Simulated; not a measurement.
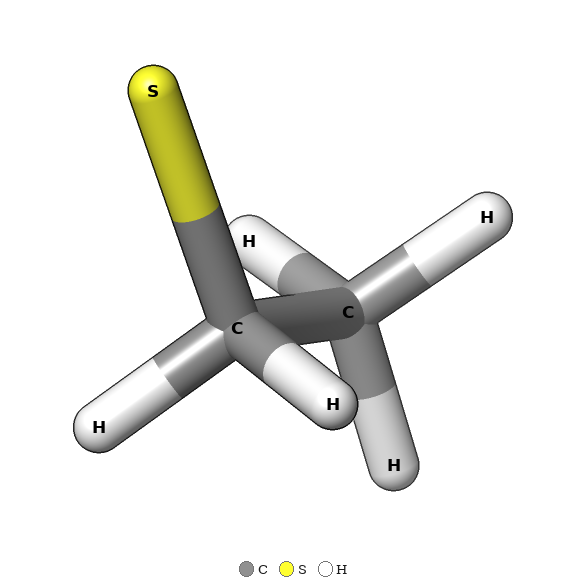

Charge 0, doublet. Computed geometry: PBE-D4/def2-SVP optimisation. No frequency run is at hand to confirm it as a minimum. Properties computed with UKS PBE-D4/def2-SVP.

Question: What is the dispersion correction?

Answer: −11.6 kJ/mol.

Question: What is the ⟨S²⟩ of the determinant?

Answer: 0.752.

Question: Give the dipole moment at this level.

Answer: 1.66 D.

The run behind this (8 atoms in its input) needed 15 s of wall time on 4 threads (processor not recorded). The program was a development build.
